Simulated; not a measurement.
# Distances in 48SiO₂–28B₂O₃–12MgO–12K₂O (mol %) glass

A 48SiO₂–28B₂O₃–12MgO–12K₂O (mol %) glass at 2.34 g/cm³. The cell comes from a melt at 3000 K, run with Guillot and Sator's pair potential (2007) with the boron terms of Wang and co-workers (2018) and cooled to 300 K at 20 K/ps, and the energy was minimised. g(r) compares the number of pairs at each distance with that of a uniform spread of atoms; distances are smeared by 0.07 Å. Other pairs aren't drawn.

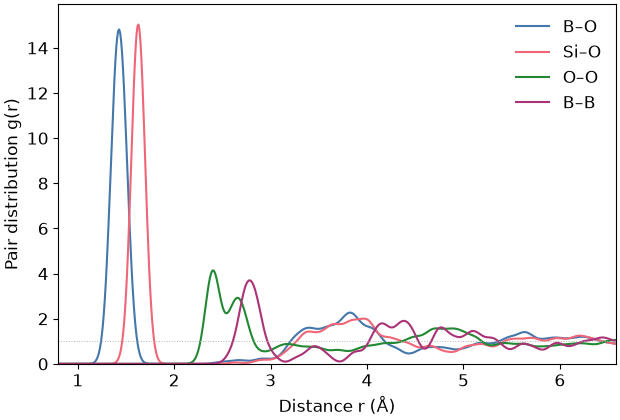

The B–O bonds average 1.44 Å, with a spread of 0.04 Å, and no B–O pair lies between 1.53 and 2.47 Å, so neighbours can be counted without a choice of cutoff: 3.50 for each B atom on average. The Si–O bonds average 1.63 Å, with a spread of 0.01 Å, and no Si–O pair lies between 1.66 and 2.64 Å, so neighbours can be counted without a choice of cutoff: every Si atom has four. The curves end at 6.6 Å, half the width of the periodic box.

Unless a measurement is named, the values are calculated.

Cost of the run (SCF, LDA, K6Mg3Si12B14O51, 172 atoms, k-mesh 1×1×1, cutoff 420 eV): 42 s of wall time on 4 threads of Arm Neoverse V2, shared host.
